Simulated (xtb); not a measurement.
## CClF2NSi: frequency calculation

CClF2NSi, SMILES N#C[Si](F)(F)Cl, computed with GFN2-xTB (xtb 6.7.1).

The geometry was optimised with GFN2-xTB.

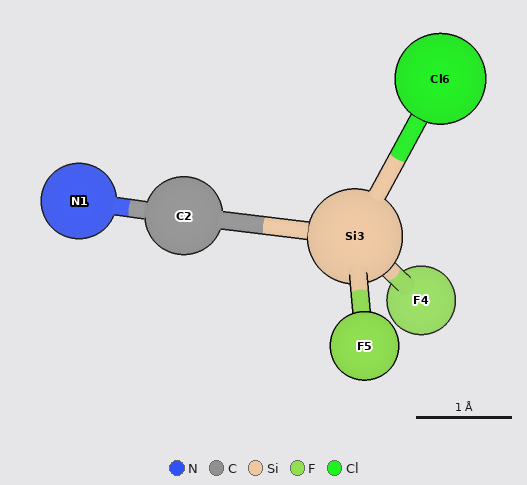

Fig. 1: The input geometry (ball-and-stick view, seen at a tilt; atoms are numbered from 1 in the order of the input). Bond lengths as drawn: Cl–Si 1.97 Å, C–N 1.14 Å, C–Si 1.86 Å and F–Si 1.59 Å.

**Input (mol.xyz)**
```
6

N      1.950682    -1.124272     1.066240
C      1.057910    -0.621871     0.560079
Si    -0.397841     0.216416    -0.238284
F     -1.472192    -0.910003    -0.570390
F      0.059287     0.683663    -1.689513
Cl    -1.155947     1.692067     0.825668
```

**File xcontrol**
```
$symmetry
   desy=0.3
$end
```

Launched with:
```bash
xtb mol.xyz --gfn 2 --hess --input xcontrol | tee mol.out
```

**Log**
```
* xtb version 6.7.1
   ID    Z sym.   atoms
    1    7 N      1
    2    6 C      2
    3   14 Si     3
    4    9 F      4, 5
    5   17 Cl     6

           -------------------------------------------------
          |                Calculation Setup                |
           -------------------------------------------------

          program call               : xtb mol.xyz --gfn 2 --hess --input xcontrol
          coordinate file            : mol.xyz
          omp threads                :                     1

           -------------------------------------------------
          |                 G F N 2 - x T B                 |
           -------------------------------------------------

      * Hamiltonian:
        H0-scaling (s, p, d)           1.850000    2.230000    2.230000
        zeta-weighting                 0.500000
      * Dispersion:
        s8                             2.700000
        a1                             0.520000
        a2                             5.000000
        s9                             5.000000
      * Repulsion:
        kExp                           1.500000    1.000000
        rExp                           1.000000
      * Coulomb:
        alpha                          2.000000
        third order                    shell-resolved
        anisotropic                    true
        a3                             3.000000
        a5                             4.000000
        cn-shift                       1.200000
        cn-exp                         4.000000
        max-rad                        5.000000

          ...................................................
          :                      SETUP                      :
          :.................................................:
          :  # basis functions                  36          :
          :  # atomic orbitals                  34          :
          :  # shells                           14          :
          :  # electrons                        34          :
          :  max. iterations                   250          :
          :  Hamiltonian                  GFN2-xTB          :
          :  restarted?                      false          :
          :  GBSA solvation                  false          :
          :  PC potential                    false          :
          :  electronic temp.          300.0000000     K    :
          :  accuracy                    1.0000000          :
          :  -> integral cutoff          0.2500000E+02      :
          :  -> integral neglect         0.1000000E-07      :
          :  -> SCF convergence          0.1000000E-05 Eh   :
          :  -> wf. convergence          0.1000000E-03 e    :
          :  Broyden damping             0.4000000          :
          :  net charge                          0          :
          :  unpaired electrons                  0          :
          ...................................................

 iter      E             dE          RMSdq      gap      omega  full diag
   1    -20.9645053 -0.209645E+02  0.863E+00    5.07       0.0  T
   2    -21.0141780 -0.496726E-01  0.547E+00    5.02       1.0  T
   3    -21.0343335 -0.201555E-01  0.344E+00    4.55       1.0  T
   4    -21.0607583 -0.264248E-01  0.104E+00    4.64       1.0  T
   5    -21.0642486 -0.349036E-02  0.444E-01    4.52       1.0  T
   6    -21.0638800  0.368610E-03  0.434E-01    4.56       1.0  T
   7    -21.0646313 -0.751295E-03  0.121E-01    4.53       1.0  T
   8    -21.0646582 -0.269060E-04  0.652E-02    4.54       1.0  T
   9    -21.0646297  0.285386E-04  0.934E-02    4.53       1.0  T
  10    -21.0646693 -0.396277E-04  0.165E-02    4.54       2.5  T
  11    -21.0646699 -0.586508E-06  0.751E-03    4.54       5.4  T
  12    -21.0646699  0.177317E-07  0.693E-03    4.54       5.9  T
  13    -21.0646701 -0.193000E-06  0.114E-03    4.54      35.9  T
  14    -21.0646701  0.278616E-07  0.269E-03    4.54      15.2  T
  15    -21.0646701 -0.314340E-07  0.923E-05    4.54     442.1  T
  16    -21.0646701  0.958451E-10  0.152E-04    4.54     269.5  T

   *** convergence criteria satisfied after 16 iterations ***

         #    Occupation            Energy/Eh            Energy/eV
      -------------------------------------------------------------
         1        2.0000           -1.0967639             -29.8445
       ...           ...                  ...                  ...
        11        2.0000           -0.5440096             -14.8033
        12        2.0000           -0.5255264             -14.3003
        13        2.0000           -0.5237122             -14.2509
        14        2.0000           -0.5159602             -14.0400
        15        2.0000           -0.4840661             -13.1721
        16        2.0000           -0.4822491             -13.1227
        17        2.0000           -0.4551293             -12.3847 (HOMO)
        18                         -0.2884360              -7.8487 (LUMO)
        19                         -0.2863234              -7.7913
        20                         -0.1707150              -4.6454
        21                         -0.1542462              -4.1973
        22                         -0.1425908              -3.8801
       ...                                ...                  ...
        34                          1.0456857              28.4546
      -------------------------------------------------------------
                  HL-Gap            0.1666933 Eh            4.5360 eV
             Fermi-level           -0.3717826 Eh          -10.1167 eV

 SCC (total)                   0 d,  0 h,  0 min,  0.008 sec
 SCC setup                      ...        0 min,  0.000 sec (  0.970%)
 Dispersion                     ...        0 min,  0.000 sec (  0.331%)
 classical contributions        ...        0 min,  0.000 sec (  0.140%)
 integral evaluation            ...        0 min,  0.001 sec ( 13.753%)
 iterations                     ...        0 min,  0.004 sec ( 57.626%)
 molecular gradient             ...        0 min,  0.002 sec ( 25.900%)
 printout                       ...        0 min,  0.000 sec (  1.153%)

         :::::::::::::::::::::::::::::::::::::::::::::::::::::
         ::                     SUMMARY                     ::
         :::::::::::::::::::::::::::::::::::::::::::::::::::::
         :: total energy             -20.908417714464 Eh    ::
         :: gradient norm              0.000049864856 Eh/a0 ::
         :: HOMO-LUMO gap              4.535956265709 eV    ::
         ::.................................................::
         :: SCC energy               -21.064667715677 Eh    ::
         :: -> isotropic ES            0.045815120246 Eh    ::
         :: -> anisotropic ES         -0.000203739781 Eh    ::
         :: -> anisotropic XC          0.014494855449 Eh    ::
         :: -> dispersion             -0.004618504949 Eh    ::
         :: repulsion energy           0.156250001213 Eh    ::
         :: add. restraining           0.000000000000 Eh    ::
         :: total charge              -0.000000000000 e     ::
         :::::::::::::::::::::::::::::::::::::::::::::::::::::

           -------------------------------------------------
          |                Numerical Hessian                |
           -------------------------------------------------
step length          :   0.00500
SCC accuracy         :   0.30000
Hessian scale factor :   1.00000
frozen atoms in %    :   0.00000    0
RMS gradient         :   0.00005
estimated CPU  time      0.00 min

writing file <hessian>.

 projected vibrational frequencies (cm⁻¹)
eigval :       -0.00    -0.00    -0.00     0.00     0.00     0.00
eigval :       97.55   127.35   167.54   210.40   245.98   357.55
eigval :      362.35   511.13   688.23   867.70   896.37  2377.10
           -------------------------------------------------
          |                Property Printout                |
           -------------------------------------------------

    * Orbital Energies and Occupations

         #    Occupation            Energy/Eh            Energy/eV
      -------------------------------------------------------------
         1        2.0000           -1.0967636             -29.8445
       ...           ...                  ...                  ...
         5        2.0000           -0.6737428             -18.3335
         6        2.0000           -0.5745219             -15.6335
         7        2.0000           -0.5739620             -15.6183
         8        2.0000           -0.5682747             -15.4635
         9        2.0000           -0.5518338             -15.0162
        10        2.0000           -0.5472597             -14.8917
        11        2.0000           -0.5440097             -14.8033
        12        2.0000           -0.5255262             -14.3003
        13        2.0000           -0.5237120             -14.2509
        14        2.0000           -0.5159601             -14.0400
        15        2.0000           -0.4840658             -13.1721
        16        2.0000           -0.4822486             -13.1227
        17        2.0000           -0.4551294             -12.3847 (HOMO)
        18                         -0.2884363              -7.8488 (LUMO)
        19                         -0.2863236              -7.7913
        20                         -0.1707164              -4.6454
        21                         -0.1542474              -4.1973
        22                         -0.1425915              -3.8801
        23                         -0.0347251              -0.9449
        24                         -0.0277479              -0.7551
        25                         -0.0273773              -0.7450
        26                         -0.0202004              -0.5497
        27                         -0.0192036              -0.5226
        28                          0.0417893               1.1371
       ...                                ...                  ...
        34                          1.0456858              28.4546
      -------------------------------------------------------------
                  HL-Gap            0.1666931 Eh            4.5359 eV
             Fermi-level           -0.3717828 Eh          -10.1167 eV

     #   Z          covCN         q      C6AA      α(0)
     1   7 N        0.911    -0.141    24.063     7.094
     2   6 C        1.790     0.042    30.141     8.873
     3  14 Si       3.096     0.646   152.333    26.610
     4   9 F        0.705    -0.216    11.417     3.990
     5   9 F        0.705    -0.216    11.417     3.990
     6  17 Cl       0.805    -0.114   102.599    15.495

 Mol. C6AA /au·bohr⁶  :       1512.679503
 Mol. C8AA /au·bohr⁸  :      60436.670419
 Mol. α(0) /au        :         66.052308

Wiberg/Mayer (AO) data.
largest (>0.10) Wiberg bond orders for each atom

 ---------------------------------------------------------------------------
     #   Z sym  total        # sym  WBO       # sym  WBO       # sym  WBO
 ---------------------------------------------------------------------------
     1   7 N    3.039 --     2 C    2.948
     2   6 C    3.923 --     1 N    2.948     3 Si   0.852
     3  14 Si   4.374 --     6 Cl   1.215     4 F    1.123     5 F    1.123
                             2 C    0.852
     4   9 F    1.259 --     3 Si   1.123
     5   9 F    1.259 --     3 Si   1.123
     6  17 Cl   1.379 --     3 Si   1.215
 ---------------------------------------------------------------------------

Topologies differ in total number of bonds
Writing topology from bond orders to xtbtopo.mol

molecular dipole:
                 x           y           z       tot (Debye)
 q only:       -0.097       0.244       0.214
   full:       -0.561       0.662       0.174       2.250
molecular quadrupole (traceless):
                xx          xy          yy          xz          yz          zz
 q only:       -0.726       0.812       0.731      -1.389       0.535      -0.005
  q+dip:       -1.236       0.282       1.624      -2.448       1.485      -0.388
   full:       -1.980       1.376       2.064      -3.541       1.910      -0.084
Molecule has the following symmetry elements: (sigma)
It seems to be the Cs point group

           -------------------------------------------------
          |               Frequency Printout                |
           -------------------------------------------------
 projected vibrational frequencies (cm⁻¹)
eigval :       -0.00    -0.00    -0.00     0.00     0.00     0.00
eigval :       97.55   127.35   167.54   210.40   245.98   357.55
eigval :      362.35   511.13   688.23   867.70   896.37  2377.10
 reduced masses (amu)
   1: 17.49   2: 24.86   3: 22.25   4: 20.55   5: 23.38   6: 30.04   7: 23.19   8: 18.38
   9: 23.64  10: 22.12  11: 19.83  12: 14.80  13: 13.94  14: 25.49  15: 23.76  16: 22.93
  17: 23.14  18: 12.87
 IR intensities (km·mol⁻¹)
   1:  0.15   2:  0.26   3:  0.11   4:  0.63   5:  0.03   6:  0.48   7:  5.46   8:  4.82
   9: 14.82  10: 58.51  11: 37.56  12: 16.58  13:  2.94  14: 23.42  15:170.47  16:227.88
  17:216.41  18:  3.82
 Raman intensities (Ä⁴*amu⁻¹)
   1:  0.00   2:  0.00   3:  0.00   4:  0.00   5:  0.00   6:  0.00   7:  0.00   8:  0.00
   9:  0.00  10:  0.00  11:  0.00  12:  0.00  13:  0.00  14:  0.00  15:  0.00  16:  0.00
  17:  0.00  18:  0.00
 output can be read by thermo (or use thermo option).
 writing <g98.out> molden fake output.
 recommended (thermochemical) frequency scaling factor: 1.0
           -------------------------------------------------
          |             Thermodynamic Functions             |
           -------------------------------------------------

cs  symmetry found (for desy threshold:  0.30E+00) used in thermo

          ...................................................
          :                      SETUP                      :
          :.................................................:
          :  # frequencies                          12      :
          :  # imaginary freq.                       0      :
          :  linear?                             false      :
          :  only rotor calc.                    false      :
          :  symmetry                               cs      :
          :  rotational number                       1      :
          :  scaling factor                  1.0000000      :
          :  rotor cutoff                   50.0000000 cm⁻¹ :
          :  imag. cutoff                  -20.0000000 cm⁻¹ :
          :.................................................:

    mode    ω/cm⁻¹     T·S(HO)/kcal·mol⁻¹    T·S(FR)/kcal·mol⁻¹   T·S(vib)
   ------------------------------------------------------------------------
       1     97.55    -1.04431 ( 93.54%)    -0.85836 (  6.46%)    -1.03231
       2    127.35    -0.89019 ( 97.68%)    -0.77944 (  2.32%)    -0.88762
       3    167.54    -0.73430 ( 99.21%)    -0.69822 (  0.79%)    -0.73402
       4    210.40    -0.60829 ( 99.68%)    -0.63077 (  0.32%)    -0.60837
       5    245.98    -0.52450 ( 99.83%)    -0.58449 (  0.17%)    -0.52461
   ------------------------------------------------------------------------

   temp. (K)  partition function   enthalpy   heat capacity  entropy
                                   cal/mol     cal/K/mol   cal/K/mol   J/K/mol
 298.15  VIB   40.6                 2650.170     15.499     16.199
         ROT  0.307E+06              888.752      2.981     28.086
         INT  0.124E+08             3538.922     18.480     44.285
         TR   0.139E+28             1481.254      4.968     40.425
         TOT                        5020.1761    23.4483    84.7100   354.4268

       T/K    H(0)-H(T)+PV         H(T)/Eh          T*S/Eh         G(T)/Eh
   ------------------------------------------------------------------------
    298.15    0.800016E-02    0.237406E-01    0.402485E-01   -0.165079E-01
   ------------------------------------------------------------------------

         :::::::::::::::::::::::::::::::::::::::::::::::::::::
         ::                  THERMODYNAMIC                  ::
         :::::::::::::::::::::::::::::::::::::::::::::::::::::
         :: total free energy         -20.924925597435 Eh   ::
         ::.................................................::
         :: total energy              -20.908417714563 Eh   ::
         :: zero point energy           0.015740434979 Eh   ::
         :: G(RRHO) w/o ZPVE           -0.032248317852 Eh   ::
         :: G(RRHO) contrib.           -0.016507882872 Eh   ::
         :::::::::::::::::::::::::::::::::::::::::::::::::::::

           -------------------------------------------------
          | TOTAL ENERGY              -20.908417714563 Eh   |
          | TOTAL ENTHALPY            -20.884677119679 Eh   |
          | TOTAL FREE ENERGY         -20.924925597435 Eh   |
          | GRADIENT NORM               0.000049856737 Eh/α |
          | HOMO-LUMO GAP               4.535949089820 eV   |
           -------------------------------------------------

------------------------------------------------------------------------
------------------------------------------------------------------------
 total:
 *  cpu-time:     0 d,  0 h,  0 min,  0.203 sec
 * ratio c/w:     0.988 speedup
 SCF:
 *  cpu-time:     0 d,  0 h,  0 min,  0.008 sec
 * ratio c/w:     0.985 speedup
 analytical hessian:
 *  cpu-time:     0 d,  0 h,  0 min,  0.183 sec
 * ratio c/w:     0.989 speedup
```

**File vibspectrum**
```
$vibrational spectrum
#  mode     symmetry     wave number   IR intensity    selection rules
#                         cm**(-1)      (km*mol⁻¹)        IR
     1                      -0.00         0.00000          -
     2                      -0.00         0.00000          -
     3                      -0.00         0.00000          -
     4                       0.00         0.00000          -
     5                       0.00         0.00000          -
     6                       0.00         0.00000          -
     7        a             97.55         5.46444         YES
     8        a            127.35         4.81820         YES
     9        a            167.54        14.82163         YES
    10        a            210.40        58.50637         YES
    11        a            245.98        37.56475         YES
    12        a            357.55        16.57738         YES
    13        a            362.35         2.94266         YES
    14        a            511.13        23.42027         YES
    15        a            688.23       170.47120         YES
    16        a            867.70       227.88341         YES
    17        a            896.37       216.41471         YES
    18        a           2377.10         3.81574         YES
$end
```

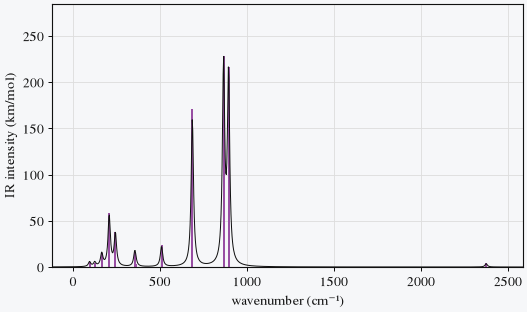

Fig. 2: Harmonic infrared spectrum, unscaled: sticks (degenerate modes added up, dark ones marked on the axis) with a Lorentzian envelope of 16 cm⁻¹ full width, scaled to the tallest stick. 12 modes from 98 to 2377 cm⁻¹, none imaginary. The strongest line is at 868 cm⁻¹ (228 km/mol). All modes, in cm⁻¹ (km/mol): 98 (5.5), 127 (4.8), 168 (14.8), 210 (59), 246 (38), 358 (16.6), 362 (2.9), 511 (23), 688 (170), 868 (228), 896 (216), 2377 (3.8).

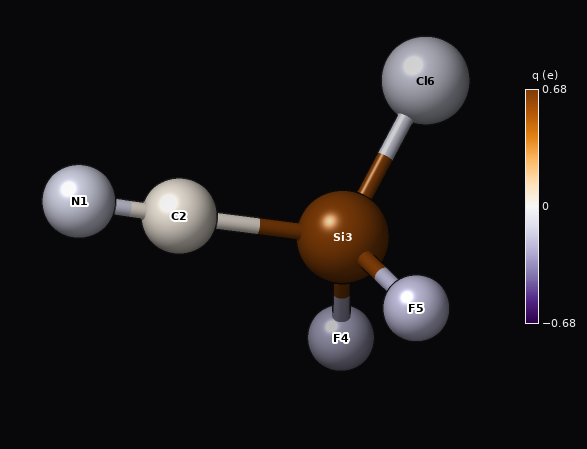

Fig. 3: Mulliken charges, as the colour of each atom (ball-and-stick view, seen at a tilt; atoms are numbered from 1 in the order of the input). By element: N −0.14, C +0.04, Si +0.65, F −0.22 and Cl −0.11 e.

**Key numbers**

- outcome: converged
- electrons treated: 34
- total energy: −20.908418 hartree
- dispersion energy: −0.004619 hartree
- basis functions: 36
- HOMO: −12.38 eV
- LUMO: −7.85 eV
- zero-point energy: 0.015740 hartree
- dipole moment: 2.25 D
- wavenumbers, lowest and highest: 98 and 2377 cm⁻¹
- hardware: 1 thread of Intel Xeon @ 2.70GHz, 189 GiB of memory available, shared host
- peak memory: 0.074 GiB
